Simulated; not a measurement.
# CH5IOSi: energies of removing a hydrogen in Python

Aim: energies of removing a hydrogen, for CH5IOSi, run from a script.

Computed with an electronic-structure code, driven from Python. Level of theory: MP2/def2-SVPD.

## (1) The system

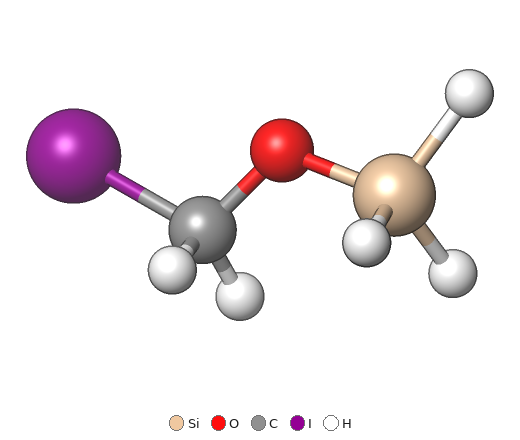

The starting structure, viewed from a chosen angle; silicon light orange, oxygen red, carbon grey, iodine purple, hydrogen white.

No structure file is read: the coordinates are typed or built in the script.

## (2) Script

File run_bde.py:

```python
import dft as az
from ase import Atoms


def single_point(molecule, charge=0, unpaired=0):
    calc = molecule.calculation().basis(gaussian="def2-SVPD").correlation("mp2")
    if charge:
        calc = calc.charge(charge)
    if unpaired:
        calc = calc.spin("collinear", total=unpaired)
    report = calc.run(threads=1).report
    if report["published_state_doubts"]:
        print("  doubts:", report["published_state_doubts"])
    return report["free_energy_ev"]

def without(molecule, index):
    rest = az.Crystal.molecule()
    for i, site in enumerate(molecule.cartesian_sites):
        if i != index:
            rest = rest.atom(site.symbol, site.position_ang)
    return rest

atoms = Atoms(["Si", "O", "C", "I", "H", "H", "H", "H", "H"], positions=[
    [0.5932, 1.2027, -0.2174],
    [-0.7482, 0.2373, 0.0539],
    [-0.5142, -1.1458, 0.1847],
    [-2.2752, -2.0941, 0.5428],
    [1.2195, 0.8142, -1.4972],
    [0.0758, 2.6638, -0.3509],
    [1.5323, 1.1238, 0.8967],
    [0.013, -1.5355, -0.7199],
    [0.1922, -1.3126, 1.0901],
])
mol = az.Crystal.molecule_from_ase(atoms)

whole = single_point(mol, 0)
hydrogen = single_point(az.Crystal.molecule().atom("H", (0, 0, 0)), 0, 1)
print(f"E(molecule) = {whole:.5f} eV, E(H) = {hydrogen:.5f} eV")
for index in [6, 8]:
    radical = single_point(without(mol, index), 0, 1)
    print(f"H{index}: homolysis {96.485332 * (radical + hydrogen - whole):.1f} kJ/mol")
    anion = single_point(without(mol, index), -1)
    print(f"H{index}: loss of a proton {96.485332 * (anion - whole):.1f} kJ/mol")
```

## (3) What the engine is handed

The package turns the script's settings into the engine's input (first run):

```yaml
crystal:
  periodic: [false, false, false]
  atoms:
    - { symbol: Si, position_ang: [0.5932, 1.2027, -0.2174] }
    - { symbol: O, position_ang: [-0.7482, 0.2373, 0.0539] }
    - { symbol: C, position_ang: [-0.5142, -1.1458, 0.1847] }
    - { symbol: I, position_ang: [-2.2752, -2.0941, 0.5428] }
    - { symbol: H, position_ang: [1.2195, 0.8142, -1.4972] }
    - { symbol: H, position_ang: [0.0758, 2.6638, -0.3509] }
    - { symbol: H, position_ang: [1.5323, 1.1238, 0.8967] }
    - { symbol: H, position_ang: [0.013, -1.5355, -0.7199] }
    - { symbol: H, position_ang: [0.1922, -1.3126, 1.0901] }
basis:
  gaussian:
    orbitals: def2-SVPD
correlation:
  method: mp2
```

## (4) Launch

Started as:

```console
python run_bde.py
```

Output:

```text
E(molecule) = -19092.47778 eV, E(H) = -13.58606 eV
H6: homolysis 381.3 kJ/mol
H6: loss of a proton 1618.3 kJ/mol
H8: homolysis 413.8 kJ/mol
H8: loss of a proton 1657.6 kJ/mol
```

Run time: 35 s. Hardware: 1 thread of Arm Neoverse V1, shared host; peak memory 0.46 GiB.

## (5) What changed from run to run

The engine's inputs for some of the other runs:

Run 2, against run 1:

```diff
@@ -4,9 +4 @@
-    - { symbol: Si, position_ang: [0.5932, 1.2027, -0.2174] }
-    - { symbol: O, position_ang: [-0.7482, 0.2373, 0.0539] }
-    - { symbol: C, position_ang: [-0.5142, -1.1458, 0.1847] }
-    - { symbol: I, position_ang: [-2.2752, -2.0941, 0.5428] }
-    - { symbol: H, position_ang: [1.2195, 0.8142, -1.4972] }
-    - { symbol: H, position_ang: [0.0758, 2.6638, -0.3509] }
-    - { symbol: H, position_ang: [1.5323, 1.1238, 0.8967] }
-    - { symbol: H, position_ang: [0.013, -1.5355, -0.7199] }
-    - { symbol: H, position_ang: [0.1922, -1.3126, 1.0901] }
+    - { symbol: H, position_ang: [0.0, 0.0, 0.0] }
@@ -15,0 +8,3 @@
+magnetization:
+  spin_polarized: true
+  initial_magnetization: 1.0
```

Run 5, against run 1:

```diff
@@ -12 +11,0 @@
-    - { symbol: H, position_ang: [0.1922, -1.3126, 1.0901] }
@@ -15,0 +15,3 @@
+magnetization:
+  spin_polarized: true
+  initial_magnetization: 1.0
```

Run 6, against run 1:

```diff
@@ -12 +11,0 @@
-    - { symbol: H, position_ang: [0.1922, -1.3126, 1.0901] }
@@ -15,0 +15 @@
+total_charge: -1.0
```

## (6) What the script built

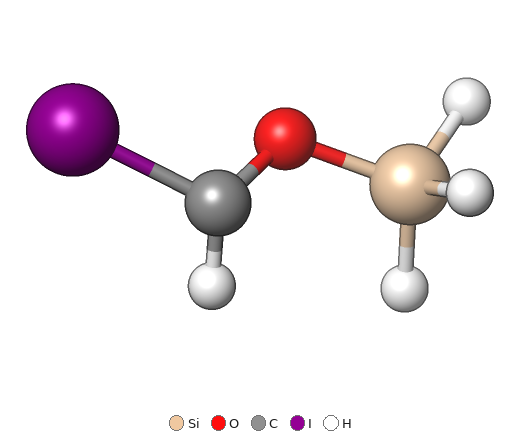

The system of run 6 as the script built it (8 atoms; silicon light orange, oxygen red, carbon grey, iodine purple, hydrogen white).

## (7) Run by run

One row for each of the 6 runs:

```csv
run,system,unpaired or total moment,energy (eV),<S²>,iterations in all,CPU time (s)
1,CH5IOSi,not set,-19092.4778,0.00,15,6
2,H,1,-13.5861,0.75,8,0.02
3,CH4IOSi,1,-19074.9397,0.75,15,8
4,"CH4IOSi, charge -1",not set,-19075.7051,0.00,21,6
5,CH4IOSi,1,-19074.6030,0.77,16,8.5
6,"CH4IOSi, charge -1",not set,-19075.2980,0.00,16,5.6
```

Totals carry meaning only in balanced differences at one level of theory.

## (8) What came out

| quantity | value |
| --- | --- |
| weakest bond to hydrogen among those tried (homolysis) | H6 (counted from 0), 381.3 kJ/mol |
| easiest loss of a proton among those tried | H6, 1618.3 kJ/mol |
| runs compared | 6 |

What this shows: Atoms are numbered as in the script, from 0. The fragments aren't relaxed and zero-point energy is left out, so these aren't bond dissociation enthalpies. Losing a bare proton in the gas phase costs far more than homolysis, as charges must be parted. All 6 runs converged (8 to 21 cycles). What to keep in mind:
- The geometry is a force-field or estimated start, not a minimum of this method, and the basis set is short of its limit. All parts are taken at fixed geometry, without zero-point energy.
- def2 sets replace the cores of elements past krypton by effective core potentials.
- The spin-orbit lowering of heavy atoms is left out.
